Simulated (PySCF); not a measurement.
# Run report: No⁺, atomic calculation

No⁺, configuration 1s2 2s2 2p6 3s2 3p6 3d10 4s2 4p6 4d10 4f14 5s2 5p6 5d10 5f14 6s2 6p6 7s1, multiplicity 2. Computed at this level: unrestricted PBE0, cc-pVDZ-X2C, spin-free X2C-1e, Gaussian nucleus (PySCF).

### Log (extracts)
```
damping factor = 0
level_shift factor = 0
DIIS = <class 'pyscf.scf.diis.CDIIS'>
diis_start_cycle = 1
diis_space = 10
diis_damp = 0
SCF conv_tol = 1e-09
SCF conv_tol_grad = None
number electrons alpha = 51  beta = 50
XC functionals = PBE0
    C. Adamo and V. Barone.,  J. Chem. Phys. 110, 6158 (1999)
    M. Ernzerhof and G. E. Scuseria.,  J. Chem. Phys. 110, 5029 (1999)
cycle= 1 E= -36580.696530105  delta_E= -0.0122  |g|= 0.19  |ddm|= 0.325
cycle= 2 E= -36580.686465916  delta_E= 0.0101  |g|= 0.344  |ddm|= 0.23
cycle= 3 E= -36580.70094409  delta_E= -0.0145  |g|= 0.0025  |ddm|= 0.12
cycle= 4 E= -36580.7009447894  delta_E= -6.99e-07  |g|= 0.0014  |ddm|= 0.00851
cycle= 5 E= -36580.700945085  delta_E= -2.96e-07  |g|= 3e-05  |ddm|= 0.002
cycle= 6 E= -36580.7009450859  delta_E= -8.8e-10  |g|= 8.02e-06  |ddm|= 0.000518
converged SCF energy = -36580.7009450859  <S^2> = 0.75040387  2S+1 = 2.0004038
```

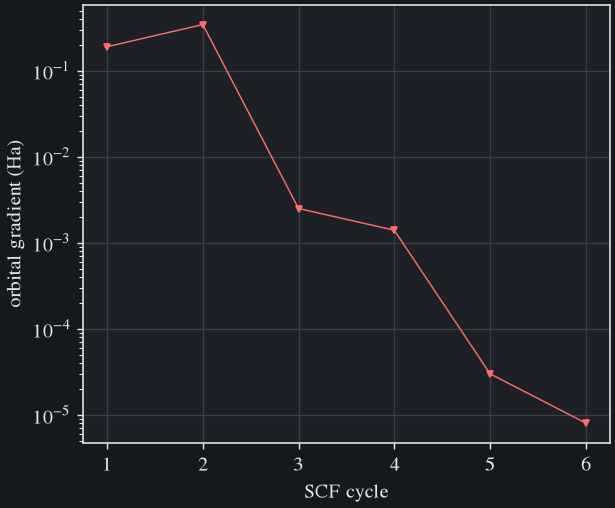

*Convergence: orbital gradient against the SCF cycle.*

The residual falls almost steadily, with no more than small rises or pauses. It goes from 0.19 to 8.0×10⁻⁶ in 6 steps.

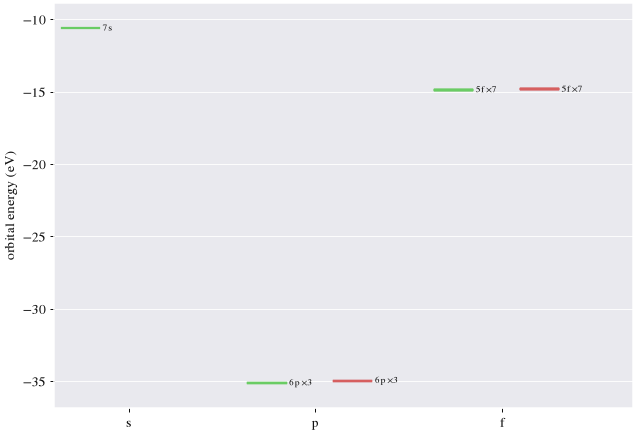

*Orbital energies of the mean field, from the top down to −35.1 eV, by angular momentum, α spin at the left of each column and β at the right; ×n counts the orbitals under one label.*

The highest filled orbital is 7s α at −10.6 eV, the lowest empty one s β at −8.26 eV.

### The input
```python
from pyscf import gto, scf, dft, mp, cc
import basis_set_exchange as bse
mol = gto.M(atom="No 0 0 0", charge=1, spin=1, symmetry="D2h",
            basis=gto.basis.parse(bse.get_basis("cc-pVDZ-X2C", elements=["No"], fmt="nwchem")),
            nucmod="G")
mf = dft.UKS(mol, xc="PBE0").sfx2c1e()
mf.irrep_nelec = {'Ag': (13, 12), 'B1g': (3, 3), 'B2g': (3, 3), 'B3g': (3, 3), 'Au': (2, 2), 'B1u': (9, 9), 'B2u': (9, 9), 'B3u': (9, 9)}
mf.kernel()
```

The script is an equivalent of what the driver set up; the driver started from orbitals of its own, so the log can be shorter than this script's would be, and it computed the properties (radii, ⟨L²⟩, response) afterwards. It held the occupations shell by shell, which the script's counts by irreducible representation don't always enforce.

### Results in brief

```tsv
quantity	value
outcome	converged
total energy	−36580.7009 hartree
⟨S²⟩	0.750
SCF iterations	6
hardware	1 CPU thread, shared host
CPU time	2.7 s (integrals apart)
```
